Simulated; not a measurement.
# Single-point calculation of WTe₂

System: WTe₂ (slab, 6 atoms in the cell).
Method: independent-particle optics of PBE with spin-orbit coupling bands, plane waves, PAW.

The run did not end well. The geometry comes from this level: r2scan-rvv10. Figures and captions count atoms from 1; the log counts them from 0 in places.

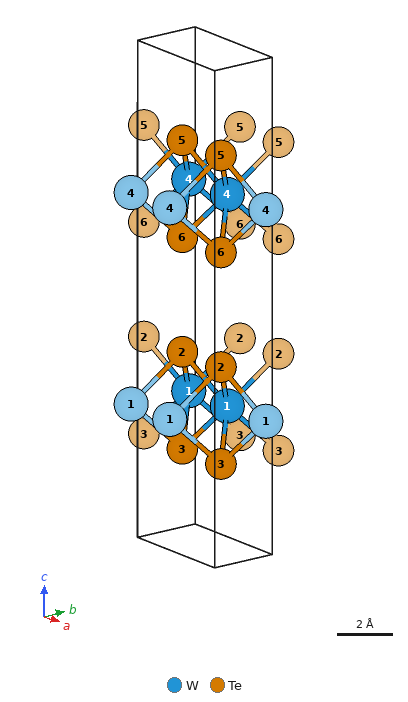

**Figure 1.** The structure (ball-and-stick view of the 2 × 1 repeat of the cell, with the vacuum cut short, seen slightly off an axis; neighbours outside the cell are drawn fainter; atoms are numbered from 1 in the order of the input). Near neighbours in the crystal (not all of them lie inside the picture): W has 6 Te at 2.72 Å; Te has 3 W at 2.72 Å.

### Input file
```yaml
crystal:
  lattice:
    - [3.5363345991, 0.0, 0.0]
    - [-1.7681672995, 3.0625555991, 0.0]
    - [0.0, 0.0, 45.8634115184]
  atoms:
    - { symbol: W, position: [0.3333333333, 0.6666666667, 0.2196247889] }
    - { symbol: Te, position: [0.6666666667, 0.3333333333, 0.2588855481] }
    - { symbol: Te, position: [0.6666666667, 0.3333333333, 0.180406657] }
    - { symbol: W, position: [0.3333333333, 0.6666666667, 0.3908836551] }
    - { symbol: Te, position: [0.6666666667, 0.3333333333, 0.430101787] }
    - { symbol: Te, position: [0.6666666667, 0.3333333333, 0.3516228959] }
  periodic: [true, true, false]
kpoints:
  mp_grid: { grid: [6, 6, 1] }
hamiltonian:
  xc: pbe
scf:
  occupations: { method: fermi_dirac, width: 0.02 }
  n_extra_bands: 40
magnetization:
  noncollinear: true
  spin_orbit: true
output:
  optics: { e_range: [0, 12], de: 0.05, sigma: 0.1, bands: scf }
```

Command:
```bash
dft run input.yaml --threads 4 --pin off --max-ram 5529MiB --backend cpu --events-out ev --progress --plain --runs-dir out
```

### What the program printed
```
scf.n_extra_bands = 40 over 92 filled bands (N_el = 92.0): the run solves 132 bands
Engine: dft, aarch64-unknown-linux-gnu
Pseudopotentials: kind: paw_fr
Pseudopotential: W, paw_fr, valence charge 14, recommended cutoff 420 eV (normal), W.paw#standard-fr
Pseudopotential: Te, paw_fr, valence charge 16, recommended cutoff 420 eV (normal), Te.paw#standard-fr
Functional definition: PBE
  parameter kappa = 0.804
  parameter beta = 0.06672455060314922
  exchange = pbe_x(kappa = kappa, mu = beta*pi^2/3)
  correlation = pbe_c(beta = beta)
non-collinear run that drives no moment, with spin-orbit: no starting moment large enough to seed its density (crystal.atoms[].spin), no starting occupations that ask for one, no magnetisation constraint and no magnetic field, so the semilocal B_xc is pinned to zero
Crystal: 6 atoms, lattice volume = 496.711 Å³
Basis set: ecut = 420 eV, 9651 PW (Γ)
Bands: 132, of which v1, the nominal top of the filled ones, is band 92 counted from 1 (91 counted from 0)
Symmetry: 12 space group operations + 12 with time reversal
Magnetic group: BNS 187.210 (UNI 1440), of the structure as read, at distance tolerance 7.9e-5 Å
k-points: 7 of 36 (time reversal used)
Projection manifold: j_resolved (fully-relativistic pseudo-atomic orbitals)
Non-local potential: W, projectors of the file, l = 0: 3, l = 1: 4, l = 2: 4, l = 3: 2
Non-local potential: Te, projectors of the file, l = 0: 2, l = 1: 4, l = 2: 4, l = 3: 4
PAW form: soft (Blöchl's): semilocal exchange-correlation on the pseudo side does not see the compensation charge
PAW one-centre angular grid: W, 590 points (default); XC on 64 Gauss nodes
PAW one-centre angular grid: Te, 590 points (default); XC on 64 Gauss nodes
Initial density: superposition of atomic densities (neutral atoms: chi_scale 0, normalization atom)
Initial wavefunctions: pseudopotential atomic-orbital guess
Functional: x = pbe(κ = 0.804, μ = 0.2195149727645171), c = pbe(β = 0.06672455060314922)
SCF iter   1: F=—  HF=-48750.645837 eV  |F-HF|=—  |Δ(HF+E_count)|=         —  Δρ=1.60e-2  dr2=4.59e0  dr2_m=0.00e0 (ungated)  ethr=3.10e-3  |M|=0.00e0 ∫|m|=0.00e0 μB  |m|>n=0.0e0 m-floor=0.0e0 τ_xc=0.0e0  β_m=0.30  ⟨swp⟩=12.9  Hψ=6712  notcnv=0  defer=148
preconditioner: auto → Resta (q_TF=auto, 2.060 Å⁻¹)  ε∞=2.0  [insulator: Δε(μ)=0.532 eV  Ē_g=10.069 eV  σ=0.020 eV  W_gap=1.00  n_scr=48 (ndim 8)  ℏωp=10.0 eV  f_vac=0.661  D(μ)=0.00/eV (n_scr^D=0)  ε∞_Penn≈2.0  vacuum switching on, ρ_ref=7.4e-3 e/Å³]
spin=Noncollinear: Resta preconditioning applied to the charge; magnetization (m_x, m_y, m_z) channels mix plain (no charge-response kernel on spin).
SCF iter   2: F=—  HF=-48750.033485 eV  |F-HF|=—  |Δ(HF+E_count)|=   6.12e-1  Δρ=1.22e-2  dr2=7.94e-1  dr2_m=0.00e0 (ungated)  ethr=3.10e-3  |M|=0.00e0 ∫|m|=0.00e0 μB  |m|>n=0.0e0 m-floor=0.0e0 τ_xc=0.0e0  β_m=0.31  ⟨swp⟩=3.0  Hψ=1270  notcnv=0  defer=228
SCF iter   3: F=—  HF=-48749.914186 eV  |F-HF|=—  |Δ(HF+E_count)|=   1.19e-1  Δρ=7.16e-3  dr2=3.09e-1  dr2_m=0.00e0 (ungated)  ethr=8.63e-4  |M|=0.00e0 ∫|m|=0.00e0 μB  |m|>n=0.0e0 m-floor=0.0e0 τ_xc=0.0e0  β_m=0.41  ⟨swp⟩=3.0  Hψ=1157  notcnv=0  defer=228
SCF iter   4: F=—  HF=-48749.866870 eV  |F-HF|=—  |Δ(HF+E_count)|=   4.73e-2  Δρ=1.91e-3  dr2=1.52e-2  dr2_m=0.00e0 (ungated)  ethr=3.36e-4  |M|=0.00e0 ∫|m|=0.00e0 μB  |m|>n=0.0e0 m-floor=0.0e0 τ_xc=0.0e0  β_m=0.54  ⟨swp⟩=3.0  Hψ=1453  notcnv=0  defer=228
SCF iter   5: F=—  HF=-48749.867900 eV  |F-HF|=—  |Δ(HF+E_count)|=   1.03e-3  Δρ=4.87e-4  dr2=3.17e-3  dr2_m=0.00e0 (ungated)  ethr=1.65e-5  |M|=0.00e0 ∫|m|=0.00e0 μB  |m|>n=0.0e0 m-floor=0.0e0 τ_xc=0.0e0  β_m=0.60  ⟨swp⟩=3.4  Hψ=1817  notcnv=0  defer=228
SCF iter   6: F=—  HF=-48749.868760 eV  |F-HF|=—  |Δ(HF+E_count)|=   8.61e-4  Δρ=3.54e-4  dr2=1.14e-2  dr2_m=0.00e0 (ungated)  ethr=3.45e-6  |M|=0.00e0 ∫|m|=0.00e0 μB  |m|>n=0.0e0 m-floor=0.0e0 τ_xc=0.0e0  β_m=0.43  ⟨swp⟩=3.3  Hψ=1263  notcnv=0  defer=228  recentre
SCF iter   7: F=—  HF=-48749.867892 eV  |F-HF|=—  |Δ(HF+E_count)|=   8.68e-4  Δρ=2.28e-4  dr2=6.75e-4  dr2_m=0.00e0 (ungated)  ethr=3.45e-6  |M|=0.00e0 ∫|m|=0.00e0 μB  |m|>n=0.0e0 m-floor=0.0e0 τ_xc=0.0e0  β_m=0.54  ⟨swp⟩=2.9  Hψ=1214  notcnv=0  defer=228
SCF iter   8: F=—  HF=-48749.867932 eV  |F-HF|=—  |Δ(HF+E_count)|=   3.98e-5  Δρ=5.73e-5  dr2=1.96e-5  dr2_m=0.00e0 (ungated)  ethr=7.34e-7  |M|=0.00e0 ∫|m|=0.00e0 μB  |m|>n=0.0e0 m-floor=0.0e0 τ_xc=0.0e0  β_m=0.66  ⟨swp⟩=3.0  Hψ=1096  notcnv=0  defer=228
SCF iter   9: F=—  HF=-48749.867946 eV  |F-HF|=—  |Δ(HF+E_count)|=   1.42e-5  Δρ=1.43e-5  dr2=1.33e-5  dr2_m=0.00e0 (ungated)  ethr=2.13e-8  |M|=0.00e0 ∫|m|=0.00e0 μB  |m|>n=0.0e0 m-floor=0.0e0 τ_xc=0.0e0  β_m=0.68  ⟨swp⟩=3.7  Hψ=1470  notcnv=0  defer=228
SCF iter  10: F=—  HF=-48749.867945 eV  |F-HF|=—  |Δ(HF+E_count)|=   7.19e-7  Δρ=1.75e-6  dr2=3.93e-8  dr2_m=0.00e0 (ungated)  ethr=1.45e-8  |M|=0.00e0 ∫|m|=0.00e0 μB  |m|>n=0.0e0 m-floor=0.0e0 τ_xc=0.0e0  β_m=0.74  ⟨swp⟩=2.7  Hψ=925  notcnv=0  defer=228
SCF iter  11: F=—  HF=-48749.868042 eV  |F-HF|=—  |Δ(HF+E_count)|=   9.64e-5  Δρ=8.74e-7  dr2=2.31e-8  dr2_m=0.00e0 (ungated)  ethr=4.27e-11  |M|=0.00e0 ∫|m|=0.00e0 μB  |m|>n=0.0e0 m-floor=0.0e0 τ_xc=0.0e0  β_m=0.72  ⟨swp⟩=4.1  Hψ=1933  notcnv=0  defer=228
SCF iter  12: F=—  HF=-48749.868042 eV  |F-HF|=—  |Δ(HF+E_count)|=  2.11e-10  Δρ=2.91e-7  dr2=1.18e-9  dr2_m=0.00e0 (ungated)  ethr=2.51e-11  |M|=0.00e0 ∫|m|=0.00e0 μB  |m|>n=0.0e0 m-floor=0.0e0 τ_xc=0.0e0  β_m=0.80  ⟨swp⟩=2.4  Hψ=980  notcnv=0  defer=228
SCF iter  13: F=—  HF=-48749.868042 eV  |F-HF|=—  |Δ(HF+E_count)|=  2.62e-10  Δρ=2.35e-7  dr2=9.26e-10  dr2_m=0.00e0 (ungated)  ethr=1.29e-12  |M|=0.00e0 ∫|m|=0.00e0 μB  |m|>n=0.0e0 m-floor=0.0e0 τ_xc=0.0e0  β_m=0.59  ⟨swp⟩=3.7  Hψ=1621  notcnv=0  defer=228
SCF iter  14: F=—  HF=-48749.868042 eV  |F-HF|=—  |Δ(HF+E_count)|=  1.82e-10  Δρ=5.64e-8  dr2=1.97e-11  dr2_m=0.00e0 (ungated)  ethr=1.01e-12  |M|=0.00e0 ∫|m|=0.00e0 μB  |m|>n=0.0e0 m-floor=0.0e0 τ_xc=0.0e0  β_m=0.78  ⟨swp⟩=2.7  Hψ=1004  notcnv=0  defer=228
SCF iter  15: F=—  HF=-48749.868042 eV  |F-HF|=—  |Δ(HF+E_count)|=  1.46e-11  Δρ=3.36e-8  dr2=1.99e-11  dr2_m=0.00e0 (ungated)  ethr=1.00e-12  |M|=0.00e0 ∫|m|=0.00e0 μB  |m|>n=0.0e0 m-floor=0.0e0 τ_xc=0.0e0  β_m=0.65  ⟨swp⟩=27.0  Hψ=8110  notcnv=0
SCF iter  16: F=-48749.868042 eV  HF=-48749.868042 eV  |F-HF|=1.60e-10  |Δ(HF+E_count)|=  7.28e-12  Δρ=1.77e-8  dr2=5.64e-12  dr2_m=0.00e0 (ungated)  ethr=1.00e-12  |M|=0.00e0 ∫|m|=0.00e0 μB  |m|>n=0.0e0 m-floor=0.0e0 τ_xc=0.0e0  ⟨swp⟩=2.1  Hψ=1968  notcnv=0
SCF 1 converged in 16 iterations: F = -48749.868042 eV  dr2 = 5.64e-12
  greatest PAW one-centre occupation: 0.999 electrons in one spin orbital (limit 2), on the W atom at site 3 (counted from 0), in its partial waves of l = 0
```

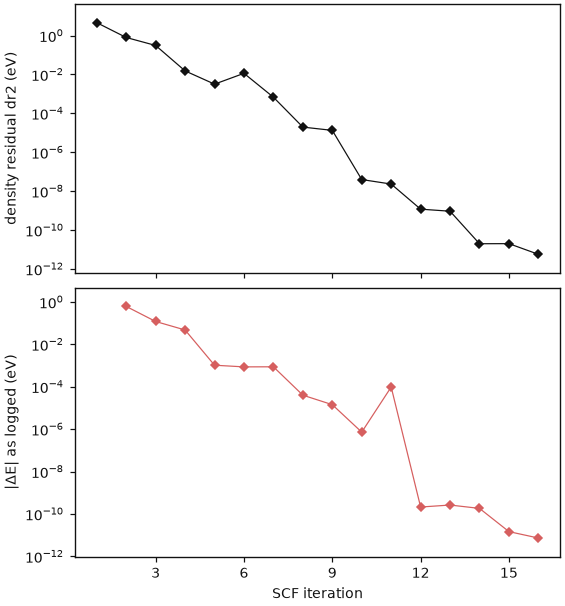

**Figure 2.** Convergence of the self-consistent field: density residual dr2 and size of the energy change against the SCF iteration. The run ended after 16 iterations.

```
Optics k sum: 0 of 7 k-points
Optics k sum: 1 of 7 k-points
Optics k sum: 2 of 7 k-points
Optics k sum: 3 of 7 k-points
Optics k sum: 4 of 7 k-points
Optics k sum: 5 of 7 k-points
Optics k sum: 6 of 7 k-points
Optics k sum: 7 of 7 k-points
Optics k sum: 0 of 7 k-points
```

### What the run reported

- outcome: stopped at the time limit
- hardware: 4 threads of Arm Neoverse N1, 60 GiB of memory available, shared host
- wall time: 10 min (CPU time 37 min)
- peak memory: 4 GiB

### Diagnosis

The run was cut off by its time limit, so the output is incomplete.
